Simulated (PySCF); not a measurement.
# C3H4F2: core binding energies at several levels of theory

Aim: compute the core binding energies of C3H4F2 (`F[C@@H]1C[C@H]1F`) at several levels, and see how far they spread and what each costs.

Computed with PySCF 2.14.0, with density-fitted response routines of our own, on a single molecule in the gas phase. Atoms count from 0, in the outputs and in this text.

## 1. The starting structure

9 atoms, charge 0, multiplicity 1; geometry from: GFN2-xTB. The atoms were then displaced at random by about 0.01 Å, so the start is not that level's minimum.

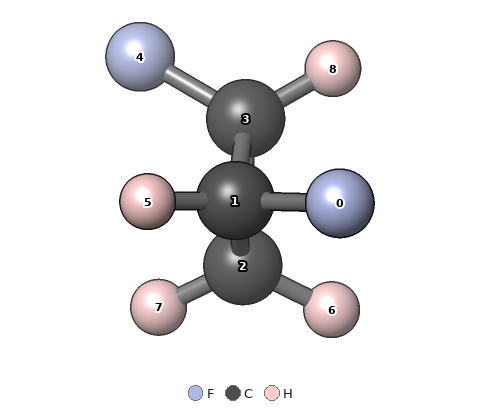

As it starts; fluorine light blue, carbon dark grey, hydrogen pink, atoms numbered.

## 2. Optimising the geometry at PBE0-D3(BJ)/def2-SVP

Job settings and geometry (Å):

```
{"job": {"xc": "PBE0", "basis": "def2-SVP", "d3": "d3bj", "grid": 1, "shake": 0.01, "kind": "geom"}, "charge": 0, "multiplicity": 1}
F     -0.430520     1.026190     1.585570
C     -0.323700     0.736310     0.261750
C     -0.583890    -0.677390    -0.169540
C      0.864500    -0.126360    -0.131310
F      1.447450     0.130000    -1.319830
H     -0.623540     1.575680    -0.363950
H     -0.822250    -1.396100     0.596550
H     -1.011500    -0.825450    -1.126870
H      1.541270    -0.460030     0.633890
```

Launch:

```sh
OMP_NUM_THREADS=1 python probes_run.py task.json out
```

The driver reads the jobs from task.json and runs them one after another.

What it wrote:

```text
step   0  E = -315.79347819  max force = 0.049883
step   1  E = -315.77830787  max force = 0.047068
step   2  E = -315.78990369  max force = 0.028869
step   3  E = -315.79653097  max force = 0.010944
step   4  E = -315.79716161  max force = 0.004512
step   5  E = -315.79727202  max force = 0.001055
step   6  E = -315.79729433  max force = 0.001050
step   7  E = -315.79730412  max force = 0.000927
step   8  E = -315.79730739  max force = 0.000371
optimisation converged
```

Run time: 20 s. Hardware: 1 thread of Arm Neoverse V1, shared host; peak memory 0.37 GiB.

Step by step: (the energy doesn't fall at every step)

```tsv
step	energy from step 0 (eV)	largest force component (eV/Å)
0	0.0000	2.5651
1	0.4128	2.4203
2	0.0973	1.4845
3	-0.0831	0.5628
4	-0.1002	0.2320
5	-0.1032	0.0543
6	-0.1038	0.0540
7	-0.1041	0.0477
8	-0.1042	0.0191
```

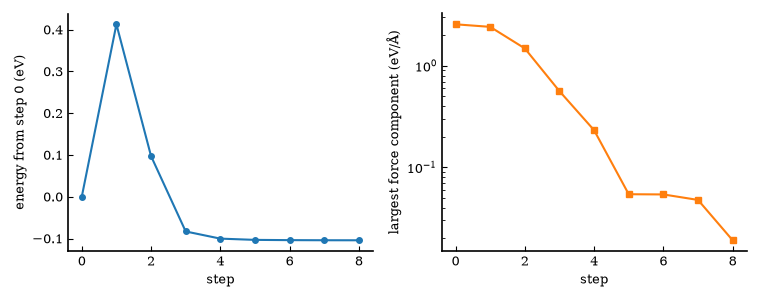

Energy and largest force along the relaxation.

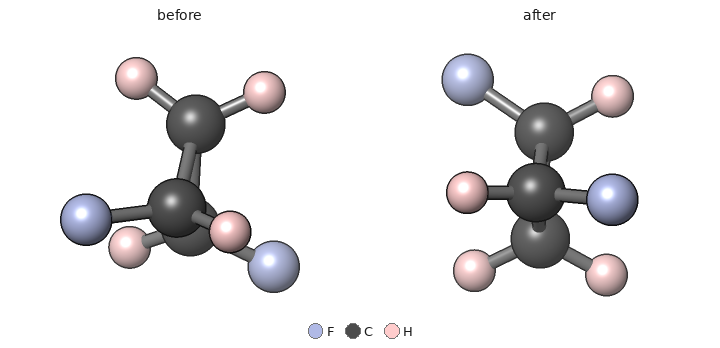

Before and after, at one scale.

Close pairs (by a distance rule), those that changed most:

```tsv
bond	before (Å)	after (Å)	change (Å)
C2–C3	1.550	1.498	-0.052
C1–C3	1.520	1.481	-0.039
C2–H7	1.059	1.093	+0.034
C3–H8	1.075	1.095	+0.021
C2–H6	1.077	1.093	+0.016
C1–H5	1.089	1.095	+0.006
F0–C1	1.359	1.353	-0.006
C3–F4	1.348	1.353	+0.005
```

The final coordinates are the input of the step that follows.

```tsv
at the end point	value
point group (found at 0.08 Å tolerance)	C2
rotational constants (GHz, main isotopes)	11.617, 3.583, 3.088
dipole moment (D)	1.03
```

## 3. X-ray photoelectron lines: SCAN, X2C

Job settings and geometry (Å):

```
{"job": {"kind": "xps"}, "charge": 0, "multiplicity": 1}
F     -0.489331    -1.693665     0.841445
C     -0.297358    -0.779709    -0.137951
C      0.885734     0.134226    -0.054786
C     -0.499933     0.653164     0.178383
F     -1.066505     1.448962    -0.757881
H     -0.611190    -1.132825    -1.126288
H      1.537678     0.051979     0.818638
H      1.380068     0.394384    -0.994273
H     -0.789695     0.914447     1.201869
```

With the program's defaults for keys left out, this is: delta-SCF UKS SCAN, pcX-2 on the ionised atom, pcseg-1 elsewhere, spin-free X2C.

What it wrote:

```text
ground state, core basis on atom 0 (F), 121 functions
  cycle   1  E = -316.40705543  |g| = 6.31e-01
  cycle   2  E = -316.31581877  |g| = 1.02e+00
  cycle   3  E = -316.46623503  |g| = 1.07e-01
  cycle   4  E = -316.46837938  |g| = 3.83e-02
  cycle   5  E = -316.46872125  |g| = 6.62e-03
  cycle   6  E = -316.46872689  |g| = 3.89e-03
  cycle   7  E = -316.46872915  |g| = 5.36e-04
  cycle   8  E = -316.46873083  |g| = 3.58e-04
  E(ground) = -316.46989300 Eh
hole in F 1s of atom 0
  cycle   1  E = -290.10761951  |g| = 2.58e+00
  cycle   2  E = -289.58808350  |g| = 2.36e+00
  cycle   3  E = -290.77117252  |g| = 7.15e-01
  cycle   4  E = -290.93224115  |g| = 4.01e-01
  cycle   5  E = -290.99172208  |g| = 8.84e-02
  cycle   6  E = -290.99338959  |g| = 4.85e-02
  cycle   7  E = -290.99434754  |g| = 4.97e-03
  cycle   8  E = -290.99435463  |g| = 2.74e-03
  cycle   9  E = -290.99435863  |g| = 5.30e-04
  cycle  10  E = -290.99435782  |g| = 2.29e-04
  E(ion) = -291.00180608 Eh   <S^2> = 0.7571   hole on atom = 1.000   binding energy = 693.022 eV
ground state, core basis on atom 1 (C), 121 functions
  cycle   1  E = -316.42838938  |g| = 9.17e-02
  cycle   2  E = -316.42673897  |g| = 1.25e-01
  cycle   3  E = -316.42911875  |g| = 2.03e-02
  cycle   4  E = -316.42918829  |g| = 4.29e-03
  cycle   5  E = -316.42919006  |g| = 1.06e-03
  cycle   6  E = -316.42919139  |g| = 2.46e-04
  E(ground) = -316.42812617 Eh
hole in C 1s of atom 1
  cycle   1  E = -305.09097283  |g| = 1.51e+00
  cycle   2  E = -303.82843703  |g| = 2.25e+00
  cycle   3  E = -305.55778336  |g| = 4.86e-01
  cycle   4  E = -305.60938786  |g| = 3.27e-01
  cycle   5  E = -305.64045734  |g| = 8.69e-02
  cycle   6  E = -305.64297437  |g| = 2.27e-02
  cycle   7  E = -305.64321191  |g| = 5.64e-03
  cycle   8  E = -305.64323313  |g| = 2.64e-03
  cycle   9  E = -305.64323751  |g| = 2.42e-03
  cycle  10  E = -305.64324009  |g| = 5.26e-04
  cycle  11  E = -305.64324024  |g| = 9.93e-05
  E(ion) = -305.64303636 Eh   <S^2> = 0.7725   hole on atom = 1.000   binding energy = 293.477 eV
ground state, core basis on atom 2 (C), 121 functions
  cycle   1  E = -316.42521421  |g| = 5.76e-02
  cycle   2  E = -316.42518976  |g| = 1.95e-02
  cycle   3  E = -316.42516759  |g| = 2.19e-02
  cycle   4  E = -316.42527922  |g| = 2.28e-03
  cycle   5  E = -316.42527898  |g| = 7.59e-04
  cycle   6  E = -316.42527875  |g| = 7.32e-05
  E(ground) = -316.42481107 Eh
hole in C 1s of atom 2
  cycle   1  E = -305.15762372  |g| = 1.51e+00
  cycle   2  E = -304.34544169  |g| = 1.94e+00
  cycle   3  E = -305.63820714  |g| = 4.65e-01
  cycle   4  E = -305.68607753  |g| = 3.09e-01
  cycle   5  E = -305.71473914  |g| = 6.08e-02
  cycle   6  E = -305.71594240  |g| = 1.79e-02
  cycle   7  E = -305.71609333  |g| = 4.94e-03
  cycle   8  E = -305.71610860  |g| = 1.24e-03
  cycle   9  E = -305.71611058  |g| = 6.47e-04
  cycle  10  E = -305.71611012  |g| = 4.81e-04
  E(ion) = -305.71474264 Eh   <S^2> = 0.7693   hole on atom = 1.000   binding energy = 291.436 eV
```

Run time: 12 s. Hardware: 1 thread of Arm Neoverse V1, shared host; peak memory 0.38 GiB.

Binding energies by hole, beside the orbital energy of the ground state; the difference holds orbital relaxation and, for a density functional, its self-interaction error:

```tsv
hole	stands for	environment	ΔSCF (eV)	−ε (eV)	⟨S²⟩
F1s on F0	F0, F4	fluorine on an sp3 carbon	693.02	666.9	0.757
C1s on C1	C1, C3	three-membered-ring carbon bearing a halogen	293.48	276.2	0.773
C1s on C2	C2	three-membered-ring carbon	291.44	274.3	0.769
```

Each hole run stands for the others of its class of like atoms.

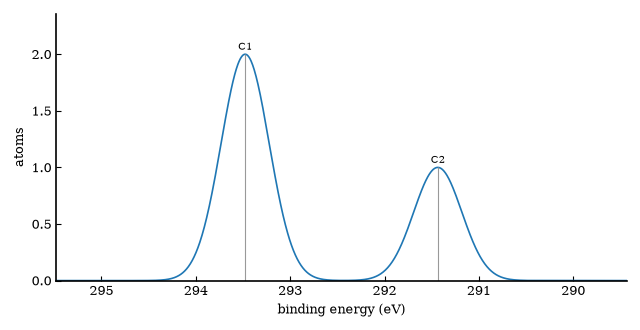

The C1s photoelectron lines, weighted by the number of atoms. Lines are broadened to a width of 0.60 eV (Gaussian).

## 4. Core holes by ΔSCF: B3LYP, X2C

Same as in step 3 but for these lines:

```diff
@@ -1,2 +1,2 @@
-{"job": {"kind": "xps"}, "charge": 0, "multiplicity": 1}
+{"job": {"kind": "xps", "xc": "B3LYP"}, "charge": 0, "multiplicity": 1}
 F     -0.489331    -1.693665     0.841445
```

With the program's defaults for keys left out, this is: delta-SCF UKS B3LYP, pcX-2 on the ionised atom, pcseg-1 elsewhere, spin-free X2C.

What it wrote:

```text
ground state, core basis on atom 0 (F), 121 functions
  cycle   1  E = -316.51932933  |g| = 6.11e-01
  cycle   2  E = -316.45038925  |g| = 9.30e-01
  cycle   3  E = -316.57773658  |g| = 7.03e-02
  cycle   4  E = -316.57854504  |g| = 3.10e-02
  cycle   5  E = -316.57876634  |g| = 5.02e-03
  cycle   6  E = -316.57877160  |g| = 2.26e-03
  cycle   7  E = -316.57877294  |g| = 2.53e-04
  E(ground) = -316.57884395 Eh
hole in F 1s of atom 0
  cycle   1  E = -290.22908333  |g| = 2.60e+00
  cycle   2  E = -290.06478756  |g| = 2.21e+00
  cycle   3  E = -291.04622271  |g| = 4.44e-01
  cycle   4  E = -291.08736137  |g| = 2.83e-01
  cycle   5  E = -291.12132975  |g| = 3.49e-02
  cycle   6  E = -291.12156881  |g| = 2.14e-02
  cycle   7  E = -291.12174487  |g| = 2.44e-03
  cycle   8  E = -291.12174681  |g| = 9.12e-04
  cycle   9  E = -291.12174815  |g| = 1.60e-04
  E(ion) = -291.12195808 Eh   <S^2> = 0.7549   hole on atom = 1.000   binding energy = 692.717 eV
ground state, core basis on atom 1 (C), 121 functions
  cycle   1  E = -316.53197794  |g| = 7.35e-02
  cycle   2  E = -316.53110592  |g| = 9.59e-02
  cycle   3  E = -316.53256943  |g| = 1.05e-02
  cycle   4  E = -316.53258468  |g| = 3.19e-03
  cycle   5  E = -316.53258675  |g| = 3.20e-04
  E(ground) = -316.53282203 Eh
hole in C 1s of atom 1
  cycle   1  E = -305.19755028  |g| = 1.52e+00
  cycle   2  E = -304.41744880  |g| = 1.99e+00
  cycle   3  E = -305.69309470  |g| = 3.86e-01
  cycle   4  E = -305.72922709  |g| = 2.20e-01
  cycle   5  E = -305.74365043  |g| = 4.00e-02
  cycle   6  E = -305.74426568  |g| = 1.15e-02
  cycle   7  E = -305.74433076  |g| = 2.18e-03
  cycle   8  E = -305.74433471  |g| = 1.49e-03
  cycle   9  E = -305.74433591  |g| = 6.54e-04
  cycle  10  E = -305.74433611  |g| = 1.42e-04
  E(ion) = -305.74460243 Eh   <S^2> = 0.7615   hole on atom = 1.000   binding energy = 293.562 eV
ground state, core basis on atom 2 (C), 121 functions
  cycle   1  E = -316.52927486  |g| = 4.46e-02
  cycle   2  E = -316.52923231  |g| = 2.50e-02
  cycle   3  E = -316.52929911  |g| = 1.68e-02
  cycle   4  E = -316.52935315  |g| = 1.82e-03
  cycle   5  E = -316.52935266  |g| = 3.49e-04
  E(ground) = -316.52944092 Eh
hole in C 1s of atom 2
  cycle   1  E = -305.26462027  |g| = 1.52e+00
  cycle   2  E = -304.65379837  |g| = 1.82e+00
  cycle   3  E = -305.77090826  |g| = 3.49e-01
  cycle   4  E = -305.80173598  |g| = 2.11e-01
  cycle   5  E = -305.81506672  |g| = 3.61e-02
  cycle   6  E = -305.81553707  |g| = 9.87e-03
  cycle   7  E = -305.81558609  |g| = 1.70e-03
  cycle   8  E = -305.81558911  |g| = 5.62e-04
  cycle   9  E = -305.81558964  |g| = 1.34e-04
  E(ion) = -305.81566441 Eh   <S^2> = 0.7605   hole on atom = 1.000   binding energy = 291.537 eV
```

It took 11 s on 1 thread of Arm Neoverse V1, shared host; peak memory 0.44 GiB.

Binding energies by hole, beside the orbital energy of the ground state; the difference holds orbital relaxation and, for a density functional, its self-interaction error:

```tsv
hole	stands for	environment	ΔSCF (eV)	−ε (eV)	⟨S²⟩
F1s on F0	F0, F4	fluorine on an sp3 carbon	692.72	672.3	0.755
C1s on C1	C1, C3	three-membered-ring carbon bearing a halogen	293.56	279.5	0.761
C1s on C2	C2	three-membered-ring carbon	291.54	277.6	0.760
```

Each hole run stands for the others of its class of like atoms.

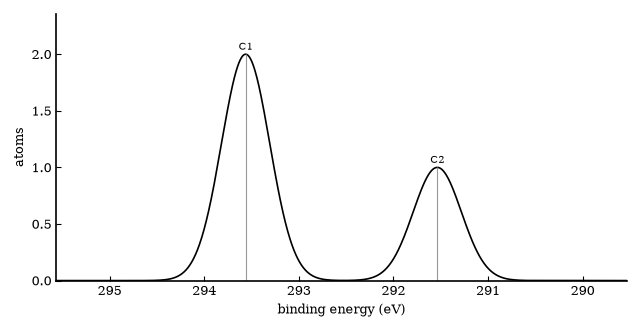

The C1s photoelectron lines, weighted by the number of atoms. Lines are broadened to a width of 0.60 eV (Gaussian).

## 5. Core holes by ΔSCF: PBE0, X2C

Same as in step 4 but for these lines:

```diff
@@ -1,2 +1,2 @@
-{"job": {"kind": "xps", "xc": "B3LYP"}, "charge": 0, "multiplicity": 1}
+{"job": {"kind": "xps", "xc": "PBE0"}, "charge": 0, "multiplicity": 1}
 F     -0.489331    -1.693665     0.841445
```

Level: delta-SCF UKS PBE0, pcX-2 on the ionised atom, pcseg-1 elsewhere, spin-free X2C.

What it wrote:

```text
ground state, core basis on atom 0 (F), 121 functions
  cycle   1  E = -316.19244088  |g| = 5.71e-01
  cycle   2  E = -316.14635620  |g| = 8.13e-01
  cycle   3  E = -316.24502773  |g| = 5.77e-02
  cycle   4  E = -316.24554209  |g| = 2.56e-02
  cycle   5  E = -316.24569416  |g| = 4.59e-03
  cycle   6  E = -316.24569797  |g| = 1.60e-03
  cycle   7  E = -316.24569913  |g| = 2.33e-04
  E(ground) = -316.24573004 Eh
hole in F 1s of atom 0
  cycle   1  E = -289.91420188  |g| = 2.59e+00
  cycle   2  E = -289.89134299  |g| = 2.08e+00
  cycle   3  E = -290.75708315  |g| = 3.79e-01
  cycle   4  E = -290.78741613  |g| = 2.27e-01
  cycle   5  E = -290.80965447  |g| = 2.64e-02
  cycle   6  E = -290.80981761  |g| = 1.49e-02
  cycle   7  E = -290.80990273  |g| = 2.09e-03
  cycle   8  E = -290.80990478  |g| = 7.83e-04
  cycle   9  E = -290.80990537  |g| = 1.57e-04
  E(ion) = -290.81005732 Eh   <S^2> = 0.7555   hole on atom = 1.000   binding energy = 692.140 eV
ground state, core basis on atom 1 (C), 121 functions
  cycle   1  E = -316.19926995  |g| = 9.25e-02
  cycle   2  E = -316.19833134  |g| = 1.06e-01
  cycle   3  E = -316.20006842  |g| = 1.56e-02
  cycle   4  E = -316.20010748  |g| = 2.69e-03
  cycle   5  E = -316.20011001  |g| = 3.73e-04
  E(ground) = -316.20029085 Eh
hole in C 1s of atom 1
  cycle   1  E = -304.88651931  |g| = 1.52e+00
  cycle   2  E = -304.28056588  |g| = 1.85e+00
  cycle   3  E = -305.38427460  |g| = 3.69e-01
  cycle   4  E = -305.42049886  |g| = 1.88e-01
  cycle   5  E = -305.43119005  |g| = 3.45e-02
  cycle   6  E = -305.43165908  |g| = 9.58e-03
  cycle   7  E = -305.43170786  |g| = 2.33e-03
  cycle   8  E = -305.43171381  |g| = 1.49e-03
  cycle   9  E = -305.43171532  |g| = 7.18e-04
  cycle  10  E = -305.43171585  |g| = 1.26e-04
  E(ion) = -305.43192333 Eh   <S^2> = 0.7654   hole on atom = 1.000   binding energy = 293.022 eV
ground state, core basis on atom 2 (C), 121 functions
  cycle   1  E = -316.19636594  |g| = 6.03e-02
  cycle   2  E = -316.19634090  |g| = 2.30e-02
  cycle   3  E = -316.19637026  |g| = 2.00e-02
  cycle   4  E = -316.19645179  |g| = 1.70e-03
  cycle   5  E = -316.19645341  |g| = 3.13e-04
  E(ground) = -316.19645783 Eh
hole in C 1s of atom 2
  cycle   1  E = -304.95293436  |g| = 1.52e+00
  cycle   2  E = -304.49643383  |g| = 1.69e+00
  cycle   3  E = -305.46262881  |g| = 3.27e-01
  cycle   4  E = -305.49284821  |g| = 1.76e-01
  cycle   5  E = -305.50218197  |g| = 3.15e-02
  cycle   6  E = -305.50254683  |g| = 8.38e-03
  cycle   7  E = -305.50258419  |g| = 1.87e-03
  cycle   8  E = -305.50258885  |g| = 6.43e-04
  cycle   9  E = -305.50259006  |g| = 1.34e-04
  E(ion) = -305.50259152 Eh   <S^2> = 0.7638   hole on atom = 1.000   binding energy = 290.995 eV
```

Run time: 11 s. Hardware: 1 thread of Arm Neoverse V1, shared host; peak memory 0.44 GiB.

The holes in one table. −ε is the ground-state orbital energy:

```tsv
hole	stands for	environment	ΔSCF (eV)	−ε (eV)	⟨S²⟩
F1s on F0	F0, F4	fluorine on an sp3 carbon	692.14	674.7	0.756
C1s on C1	C1, C3	three-membered-ring carbon bearing a halogen	293.02	280.9	0.765
C1s on C2	C2	three-membered-ring carbon	290.99	279.0	0.764
```

Each hole run stands for the others of its class of like atoms.

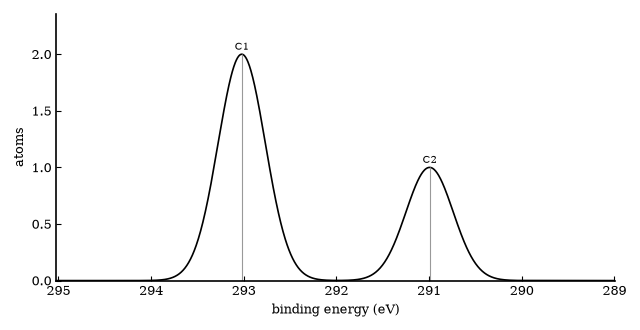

The C1s photoelectron lines, weighted by the number of atoms. Lines are broadened to a width of 0.60 eV (Gaussian).

## 6. Core-electron binding energies: PBE, X2C

Same as in step 5 but for these lines:

```diff
@@ -1,2 +1,2 @@
-{"job": {"kind": "xps", "xc": "PBE0"}, "charge": 0, "multiplicity": 1}
+{"job": {"kind": "xps", "xc": "PBE"}, "charge": 0, "multiplicity": 1}
 F     -0.489331    -1.693665     0.841445
```

With the program's defaults for keys left out, this is: delta-SCF UKS PBE, pcX-2 on the ionised atom, pcseg-1 elsewhere, spin-free X2C.

What it wrote:

```text
ground state, core basis on atom 0 (F), 121 functions
  cycle   1  E = -316.18009193  |g| = 5.88e-01
  cycle   2  E = -316.07074411  |g| = 1.04e+00
  cycle   3  E = -316.23504533  |g| = 1.15e-01
  cycle   4  E = -316.23748123  |g| = 4.32e-02
  cycle   5  E = -316.23789291  |g| = 7.44e-03
  cycle   6  E = -316.23790187  |g| = 3.94e-03
  cycle   7  E = -316.23790661  |g| = 3.02e-04
  E(ground) = -316.23795764 Eh
hole in F 1s of atom 0
  cycle   1  E = -289.91352046  |g| = 2.61e+00
  cycle   2  E = -288.81282558  |g| = 2.72e+00
  cycle   3  E = -290.38083363  |g| = 9.84e-01
  cycle   4  E = -290.72373398  |g| = 4.93e-01
  cycle   5  E = -290.80775631  |g| = 1.16e-01
  cycle   6  E = -290.81021124  |g| = 7.24e-02
  cycle   7  E = -290.81228821  |g| = 6.97e-03
  cycle   8  E = -290.81230684  |g| = 2.72e-03
  cycle   9  E = -290.81231024  |g| = 4.44e-04
  E(ion) = -290.81253085 Eh   <S^2> = 0.7545   hole on atom = 1.000   binding energy = 691.861 eV
ground state, core basis on atom 1 (C), 121 functions
  cycle   1  E = -316.19127229  |g| = 1.01e-01
  cycle   2  E = -316.18889520  |g| = 1.40e-01
  cycle   3  E = -316.19196023  |g| = 3.03e-02
  cycle   4  E = -316.19210449  |g| = 6.46e-03
  cycle   5  E = -316.19211450  |g| = 7.66e-04
  cycle   6  E = -316.19211361  |g| = 2.10e-04
  E(ground) = -316.19234278 Eh
hole in C 1s of atom 1
  cycle   1  E = -304.89618005  |g| = 1.53e+00
  cycle   2  E = -302.45287474  |g| = 2.82e+00
  cycle   3  E = -305.23934627  |g| = 7.40e-01
  cycle   4  E = -305.36200578  |g| = 4.99e-01
  cycle   5  E = -305.43685627  |g| = 1.23e-01
  cycle   6  E = -305.44181584  |g| = 3.48e-02
  cycle   7  E = -305.44222845  |g| = 1.09e-02
  cycle   8  E = -305.44226265  |g| = 5.07e-03
  cycle   9  E = -305.44227348  |g| = 6.37e-04
  cycle  10  E = -305.44227371  |g| = 4.14e-04
  E(ion) = -305.44253448 Eh   <S^2> = 0.7620   hole on atom = 1.000   binding energy = 292.517 eV
ground state, core basis on atom 2 (C), 121 functions
  cycle   1  E = -316.18868836  |g| = 7.53e-02
  cycle   2  E = -316.18846728  |g| = 4.22e-02
  cycle   3  E = -316.18847610  |g| = 4.19e-02
  cycle   4  E = -316.18880822  |g| = 3.72e-03
  cycle   5  E = -316.18880967  |g| = 8.93e-04
  cycle   6  E = -316.18880877  |g| = 1.12e-04
  E(ground) = -316.18886538 Eh
hole in C 1s of atom 2
  cycle   1  E = -304.96027159  |g| = 1.53e+00
  cycle   2  E = -303.76407932  |g| = 2.20e+00
  cycle   3  E = -305.41536912  |g| = 5.14e-01
  cycle   4  E = -305.46255134  |g| = 3.91e-01
  cycle   5  E = -305.50912997  |g| = 6.97e-02
  cycle   6  E = -305.51096173  |g| = 2.02e-02
  cycle   7  E = -305.51115734  |g| = 2.37e-03
  cycle   8  E = -305.51115962  |g| = 4.34e-04
  E(ion) = -305.51121090 Eh   <S^2> = 0.7610   hole on atom = 1.000   binding energy = 290.554 eV
```

Wall time 6.8 s (1 thread of Arm Neoverse V1, shared host); peak memory 0.38 GiB.

The holes in one table. −ε is the ground-state orbital energy:

```tsv
hole	stands for	environment	ΔSCF (eV)	−ε (eV)	⟨S²⟩
F1s on F0	F0, F4	fluorine on an sp3 carbon	691.86	660.7	0.754
C1s on C1	C1, C3	three-membered-ring carbon bearing a halogen	292.52	271.5	0.762
C1s on C2	C2	three-membered-ring carbon	290.55	269.7	0.761
```

Each hole run stands for the others of its class of like atoms.

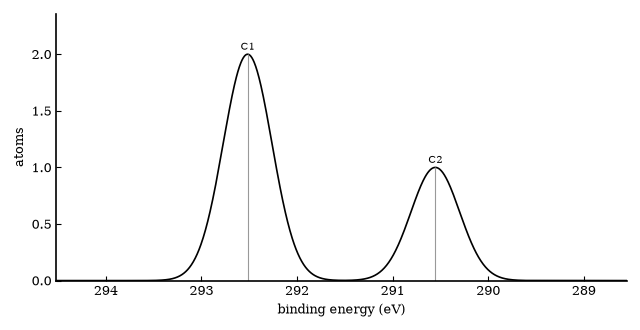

The C1s photoelectron lines, weighted by the number of atoms. Lines are broadened to a width of 0.60 eV (Gaussian).

[end of part 1 of 2]
